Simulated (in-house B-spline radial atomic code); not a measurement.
Atomic curium (Cm) in the configuration [Rn] 5f7 6d1 7s2 (open shells shared over both j by 2j + 1). Computed with an in-house B-spline radial code: Dirac-Hartree-Fock, average of configuration, Fermi nucleus, basis-set limit. One electron is taken from each of the shells shown in turn, and the ion is relaxed; bars are coloured by l. Wanted, and plotted below: the relaxation energy, Koopmans' value −ε less the difference of self-consistent energies.

Among the shells shown the largest bar is that of 1s. 1s: −ε = 129.2 keV, relaxed 129.1 keV, relaxation 111.3 eV; 2s: −ε = 24.73 keV, relaxed 24.66 keV, relaxation 67.7 eV; 2p1/2: −ε = 23.86 keV, relaxed 23.78 keV, relaxation 73.8 eV; 2p3/2: −ε = 19.11 keV, relaxed 19.05 keV, relaxation 66.9 eV; 3s: −ε = 6420 eV, relaxed 6380 eV, relaxation 39.8 eV; 3p1/2: −ε = 6022 eV, relaxed 5981 eV, relaxation 41.5 eV; 3p3/2: −ε = 4906 eV, relaxed 4869 eV, relaxation 37.6 eV; 4s: −ε = 1727 eV, relaxed 1707 eV, relaxation 20.2 eV.

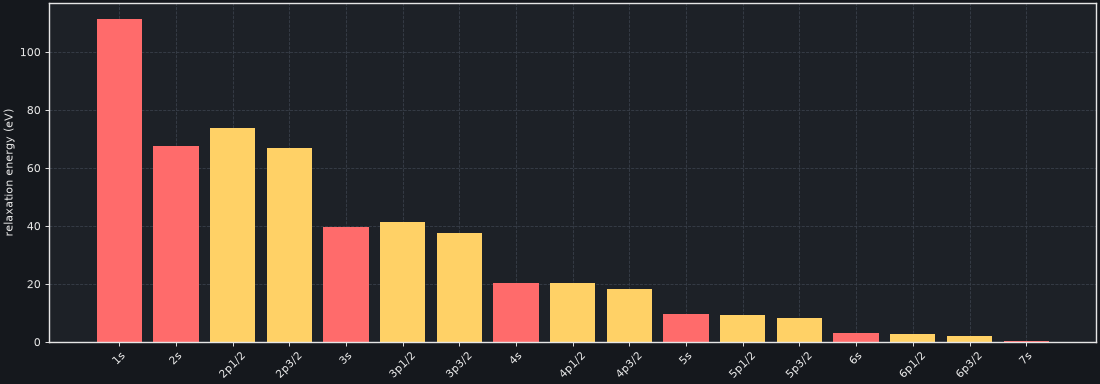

Cost: 18 timed runs behind this took 2.1 to 3.8 s of wall time each (median 2.4 s), on one thread (processor not recorded).
